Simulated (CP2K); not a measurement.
# C4H5N (pyrrole): r2SCAN/def2-SVP

Aim: the energy change on altering one bond length of C4H5N (pyrrole) at r2SCAN/def2-SVP, from 2 runs. 

The results are computed with CP2K 2026.2.

### 1 Starting point

The species is C4H5N (10 atoms), meant as a singlet with charge 0. As SMILES, `c1cc[nH]c1`. The coordinates come from a PBE0-D4/def2-TZVP relaxation.

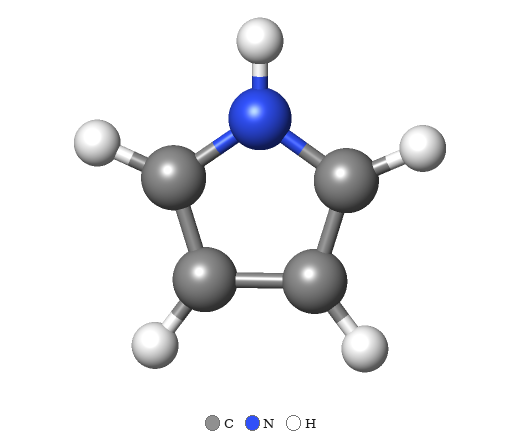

The structure, seen from a chosen angle (carbon grey, nitrogen blue, hydrogen white).

### 2 The energy at r2SCAN/def2-SVP

Input file molecule.xyz:

```xyz
10

C      0.384600     0.594100    -0.956400
C      0.750200    -0.724400    -0.589800
C      0.090300    -1.022300     0.574600
N     -0.655400     0.066100     0.918400
C     -0.486100     1.056300    -0.003400
H      0.721300     1.143400    -1.821400
H      1.421500    -1.381800    -1.119400
H      0.092400    -1.914300     1.179700
H     -1.241900     0.129000     1.729700
H     -0.993800     2.002600     0.090700
```

Input file molecule.inp:

```
&GLOBAL
  PROJECT_NAME molecule
  RUN_TYPE ENERGY
  PRINT_LEVEL MEDIUM
&END GLOBAL

&FORCE_EVAL
  METHOD QUICKSTEP
  &DFT
    BASIS_SET_FILE_NAME ./def2_svp.basis
    POTENTIAL_FILE_NAME POTENTIAL
    CHARGE 0
    MULTIPLICITY 1
    &QS
      METHOD GAPW
      EPS_DEFAULT 1.0E-10
    &END QS
    &MGRID
      CUTOFF 280
      REL_CUTOFF 50
      NGRIDS 4
    &END MGRID
    &POISSON
      PERIODIC NONE
      POISSON_SOLVER MULTIPOLE
    &END POISSON
    &SCF
      SCF_GUESS ATOMIC
      EPS_SCF 1.0E-06
      MAX_SCF 40
      &OT ON
        MINIMIZER DIIS
        PRECONDITIONER FULL_SINGLE_INVERSE
      &END OT
      &OUTER_SCF
        EPS_SCF 1.0E-06
        MAX_SCF 10
      &END OUTER_SCF
    &END SCF
    &XC
      &XC_FUNCTIONAL
        &MGGA_X_R2SCAN
        &END MGGA_X_R2SCAN
        &MGGA_C_R2SCAN
        &END MGGA_C_R2SCAN
      &END XC_FUNCTIONAL
    &END XC
    &PRINT
      &MOMENTS
        PERIODIC F
        REFERENCE COM
        MAX_MOMENT 1
      &END MOMENTS
      &MO_CUBES
        NLUMO 1
        NHOMO -1
        WRITE_CUBE F
      &END MO_CUBES
      &LOWDIN ON
      &END LOWDIN
      &HIRSHFELD OFF
      &END HIRSHFELD
    &END PRINT
  &END DFT
  &SUBSYS
    &CELL
      ABC [angstrom] 9.7 10.9 10.6
      PERIODIC NONE
    &END CELL
    &TOPOLOGY
      COORD_FILE_NAME molecule.xyz
      COORD_FILE_FORMAT XYZ
      &CENTER_COORDINATES
      &END CENTER_COORDINATES
    &END TOPOLOGY
    &KIND C
      BASIS_SET def2-SVP
      POTENTIAL ALL
      LEBEDEV_GRID 194
      RADIAL_GRID 100
    &END KIND
    &KIND N
      BASIS_SET def2-SVP
      POTENTIAL ALL
      LEBEDEV_GRID 194
      RADIAL_GRID 100
    &END KIND
    &KIND H
      BASIS_SET def2-SVP
      POTENTIAL ALL
      LEBEDEV_GRID 194
      RADIAL_GRID 100
    &END KIND
  &END SUBSYS
&END FORCE_EVAL
```

On the command line:

```sh
$ OMP_NUM_THREADS=1 cp2k.psmp molecule.inp > molecule.out
```

What it wrote:

```text
CP2K| version string:                                       CP2K version 2026.2
 CP2K| Input file name                                              molecule.inp

 GLOBAL| Basis set file name                                    ./def2_svp.basis
 GLOBAL| Potential file name                                           POTENTIAL
 GLOBAL| Coordinate file name                                       molecule.xyz
 GLOBAL| Method name                                                        CP2K
 GLOBAL| Project name                                                   molecule
 GLOBAL| Run type                                                         ENERGY
 GLOBAL| FFT library                                                       FFTW3
 GLOBAL| Diagonalization library                                       ScaLAPACK
 GLOBAL| Global print level                                               MEDIUM
 GLOBAL| Total number of message passing processes                             1
 GLOBAL| Number of threads for this process                                    1
 GLOBAL| CPU model name                                                  UNKNOWN

 CELL| Volume [angstrom^3]:                                          1120.738000
 CELL| Vector a [angstrom]:       9.700     0.000     0.000   |a| =     9.700000
 CELL| Vector b [angstrom]:       0.000    10.900     0.000   |b| =    10.900000
 CELL| Vector c [angstrom]:       0.000     0.000    10.600   |c| =    10.600000
 CELL| Angle (b,c), alpha [degree]:                                    90.000000
 CELL| Angle (a,c), beta  [degree]:                                    90.000000
 CELL| Angle (a,b), gamma [degree]:                                    90.000000
 CELL| Numerically orthorhombic:                                             YES
 CELL| Periodicity                                                          NONE

 GENERATE|  Preliminary Number of Bonds generated:                             0
 GENERATE|  Achieved consistency in connectivity generation.

 PW_GRID| Information for grid number                                          1
 PW_GRID| Cutoff [a.u.]                                                     26.8
 PW_GRID| spherical cutoff:                                                   NO
 PW_GRID|   Bounds   1              0      49                Points:          50
 PW_GRID|   Bounds   2              0      49                Points:          50
 PW_GRID|   Bounds   3              0      49                Points:          50
 PW_GRID| Volume element (a.u.^3)  0.6050E-01     Volume (a.u.^3)      7563.1150
 PW_GRID| Grid span                                                    HALFSPACE

 DFT| Spin restricted Kohn-Sham (RKS) calculation                            RKS
 DFT| Multiplicity                                                             1
 DFT| Number of spin states                                                    1
 DFT| Charge                                                                   0
 DFT| Self-interaction correction (SIC)                                       NO
 DFT| Cutoffs: density                                              1.000000E-10
 DFT|          gradient                                             1.000000E-10
 DFT|          tau                                                  1.000000E-10
 DFT|          cutoff_smoothing_range                               0.000000E+00
 DFT| XC density smoothing                                                  NONE
 DFT| XC derivatives                                                          PW

 FUNCTIONAL| MGGA_X_R2SCAN:
 FUNCTIONAL| {scale=1.000, spin-unpolarized}
 FUNCTIONAL| MGGA_C_R2SCAN:
 FUNCTIONAL| {scale=1.000, spin-unpolarized}

 QS| Method:                                                                GAPW
 QS| Density plane wave grid type                        NON-SPHERICAL FULLSPACE
 QS| Number of grid levels:                                                    4
 QS| Density cutoff [a.u.]:                                                140.0
 QS| Multi grid cutoff [a.u.]: 1) grid level                               140.0
 QS|                           2) grid level                                46.7
 QS|                           3) grid level                                15.6
 QS|                           4) grid level                                 5.2
 QS| Grid level progression factor:                                          3.0
 QS| Relative density cutoff [a.u.]:                                        25.0
 QS| Interaction thresholds: eps_pgf_orb:                                1.0E-05
 QS|                         eps_filter_matrix:                          0.0E+00
 QS|                         eps_core_charge:                            1.0E-12
 QS|                         eps_rho_gspace:                             1.0E-10
 QS|                         eps_rho_rspace:                             1.0E-10
 QS|                         eps_gvg_rspace:                             1.0E-05
 QS|                         eps_ppl:                                    1.0E-02
 QS|                         eps_ppnl:                                   1.0E-07
 QS| GAPW|      One center basis from orbital basis primitives
 QS| GAPW|                   eps_fit:                                    1.0E-04
 QS| GAPW|                   eps_iso:                                    1.0E-12
 QS| GAPW|                   eps_svd:                                    1.0E-08
 QS| GAPW|                   eps_cpc:                                    1.0E-10
 QS| GAPW|   atom-r-grid: quadrature:                                     GC_LOG
 QS| GAPW|      atom-s-grid:  max l :                                          4
[... 197 lines left out ...]
  Decoupling Energy:                                               0.0002343283
[... 5 lines left out ...]
  Decoupling Energy:                                               0.0001313019
[... 5 lines left out ...]
  Decoupling Energy:                                               0.0002908393
[... 5 lines left out ...]
  Decoupling Energy:                                               0.0008586478
[... 5 lines left out ...]
  Decoupling Energy:                                               0.0008041341
[... 5 lines left out ...]
  Decoupling Energy:                                               0.0005864228
[... 5 lines left out ...]
  Decoupling Energy:                                               0.0003838554
[... 5 lines left out ...]
  Decoupling Energy:                                               0.0002441594
[... 5 lines left out ...]
  Decoupling Energy:                                               0.0002026408
[... 5 lines left out ...]
  Decoupling Energy:                                               0.0001957072
[... 5 lines left out ...]
  Decoupling Energy:                                               0.0001898799
[... 5 lines left out ...]
  Decoupling Energy:                                               0.0001918243
[... 5 lines left out ...]
  Decoupling Energy:                                               0.0001863857
[... 17 lines left out ...]
  Core Hamiltonian energy:                                    -33.86320043535677
[... 6 lines left out ...]
  Total energy:                                              -209.89342078316221
[... 17 lines left out ...]
  Decoupling Energy:                                               0.0001874466
[... 5 lines left out ...]
  Decoupling Energy:                                               0.0001895440
[... 5 lines left out ...]
  Decoupling Energy:                                               0.0001904565
[... 5 lines left out ...]
  Decoupling Energy:                                               0.0001903836
[... 5 lines left out ...]
  Decoupling Energy:                                               0.0001903663
[... 5 lines left out ...]
  Decoupling Energy:                                               0.0001903709
[... 5 lines left out ...]
  Decoupling Energy:                                               0.0001903783
[... 5 lines left out ...]
  Decoupling Energy:                                               0.0001903891
[... 5 lines left out ...]
  Decoupling Energy:                                               0.0001904014
[... 5 lines left out ...]
  Decoupling Energy:                                               0.0001904057
[... 5 lines left out ...]
  Decoupling Energy:                                               0.0001904098
[... 5 lines left out ...]
  Decoupling Energy:                                               0.0001904151
[... 5 lines left out ...]
  Decoupling Energy:                                               0.0001904181
[... 5 lines left out ...]
  Decoupling Energy:                                               0.0001904196
[... 15 lines left out ...]
  Exchange-correlation energy:                                -12.32460323304805
[... 20 lines left out ...]
  Step     Update method      Time    Convergence         Total energy    Change
[... 5 lines left out ...]
  Decoupling Energy:                                               0.0001904218
[... 1 line left out ...]
  Decoupling Energy:                                               0.0001904220
     4 OT DIIS     0.80E-01    1.7     0.00000268      -209.8934662808 -3.06E-10
  Decoupling Energy:                                               0.0001904223
     5 OT DIIS     0.80E-01    1.7     0.00000252      -209.8934662809 -4.77E-11
  Decoupling Energy:                                               0.0001904246
     6 OT DIIS     0.80E-01    1.7     0.00000569      -209.8934662810 -1.16E-10
  Decoupling Energy:                                               0.0001904259
     7 OT DIIS     0.80E-01    1.7     0.00000260      -209.8934662812 -2.36E-10
  Decoupling Energy:                                               0.0001904264
     8 OT DIIS     0.80E-01    1.7     0.00000093      -209.8934662813 -6.08E-11

  *** SCF run converged in     8 steps ***

  Electronic density on regular grids:        -27.4262911768        8.5737088232
  Core density on regular grids:               36.0000000000        0.0000000000
  Hard and soft densities (Lebedev):          -66.4392127806      -57.8655060364
  Total Rho_soft + Rho1_hard - Rho1_soft      -35.9999979210
  Total charge density (r-space):               0.0000020790
  Total Rho_soft + Rho0_soft (g-space):         0.0000019855

  Overlap energy of the core charge distribution:               0.00001038046828
  Self energy of the core charge distribution:               -171.30293301373641
  Core Hamiltonian energy:                                    -33.86137626958234
  Hartree energy:                                              66.83835531488562
  Exchange-correlation energy:                                -12.32460390901310

  GAPW| Exc from hard and soft atomic rho1:                   -18.02692279527124
  GAPW| local Eh = 1 center integrals:                        -41.21599598901937

  Total energy:                                              -209.89346628126856

  outer SCF iter =    3 RMS gradient =   0.93E-06 energy =       -209.8934662813
  outer SCF loop converged in   3 iterations or   88 steps

 !-----------------------------------------------------------------------------!
                     Mulliken Population Analysis

 #  Atom  Element  Kind  Atomic population                           Net charge
       1     C        1          6.069213                             -0.069213
       2     C        1          6.069060                             -0.069060
       3     C        1          5.968287                              0.031713
[... 6 lines of this table left out ...]
      10     H        3          0.981552                              0.018448
 # Total charge                             36.000000                  0.000000

 !-----------------------------------------------------------------------------!

 LOWDIN POPULATION ANALYSIS

 #  Atom  Element  Kind  Atomic population                           Net charge
       1     C        1          6.091024                             -0.091024
       2     C        1          6.090888                             -0.090888
       3     C        1          6.037346                             -0.037346
[... 6 lines of this table left out ...]
      10     H        3          0.981109                              0.018891
 # Total charge                             36.000000                  0.000000

 ELECTRIC/MAGNETIC MOMENTS
  Reference Point [Bohr]              8.98689490     10.20847629     10.13636204
  Charges
    Electronic=    -36.00000000    Core=    36.00000000    Total=     0.00000000
  Dipoles are based on the traditional operator.
  Dipole moment [Debye]
    X= -0.1192707E+01 Y=  0.1265944E+00 Z=  0.1643607E+01  Total=      2.0347036

  Eigenvalues of the occupied subspace spin            1
 ---------------------------------------------
     -14.21607642    -10.05907598    -10.05906980    -10.02291147
     -10.02267804     -0.93367774     -0.72878739     -0.67706993
      -0.55126444     -0.52616648     -0.50541611     -0.39368620
      -0.38746952     -0.37789792     -0.35063164     -0.33906776
      -0.21982450     -0.19024315
 Fermi Energy [eV] :   -5.176780

  Using OT eigensolver for additional unoccupied orbitals spin            1
  Lowest Eigenvalues of the unoccupied subspace spin            1
 -----------------------------------------------------
 OT| Eigensolver reached convergence in 49 iterations
       0.01856313

 HOMO - LUMO gap [eV] :    5.681908

 ENERGY| Total FORCE_EVAL ( QS ) energy [hartree]           -209.893466281268559

 MEMORY| Estimated peak process memory [MiB]                                 675

 -------------------------------------------------------------------------------
 ----                             MULTIGRID INFO                            ----
 -------------------------------------------------------------------------------
 count for grid        1:           3414          cutoff [a.u.]          140.00
 count for grid        2:           1143          cutoff [a.u.]           46.67
 count for grid        3:            447          cutoff [a.u.]           15.56
 count for grid        4:             16          cutoff [a.u.]            5.19
 total gridlevel count  :           5020

 -------------------------------------------------------------------------------
 -                                                                             -
 -                                T I M I N G                                  -
 -                                                                             -
 -------------------------------------------------------------------------------
 SUBROUTINE                       CALLS  ASD         SELF TIME        TOTAL TIME
                                MAXIMUM       AVERAGE  MAXIMUM  AVERAGE  MAXIMUM
 CP2K                                 1  1.0    0.016    0.016  153.026  153.026
 qs_energies                          1  2.0    0.000    0.000  152.695  152.695
 scf_env_do_scf                       1  3.0    0.000    0.000  152.136  152.136
 scf_env_do_scf_inner_loop           88  4.0    0.007    0.007  147.565  147.565
 qs_ks_update_qs_env                 91  5.0    0.001    0.001  129.869  129.869
 rebuild_ks_matrix                   88  6.0    0.000    0.000  129.862  129.862
 qs_ks_build_kohn_sham_matrix        88  7.0    0.012    0.012  129.862  129.862
 qs_vxc_create                       88  8.0    0.002    0.002   61.955   61.955
 xc_vxc_pw_create                    88  9.0    0.533    0.533   61.953   61.953
 xc_functional_eval                3696 10.0    0.018    0.018   51.643   51.643
 libxc_lda_eval                    3696 11.0   51.581   51.581   51.625   51.625
 fft_wrap_pw1pw2                   2386 10.0    0.037    0.037   48.904   48.904
 fft_wrap_pw1pw2_140               1324 11.4    0.304    0.304   46.985   46.985
 xc_rho_set_and_dset_create          88 10.0    0.354    0.354   46.377   46.377
 calculate_vxc_atom                  88  8.0    3.316    3.316   36.261   36.261
 -------------------------------------------------------------------------------

 -------------------------------------------------------------------------------
```

It took 2.6 min on 1 thread of Arm Neoverse V1, shared host; peak memory 0.66 GiB.

(Continued in part 2 of 2.)
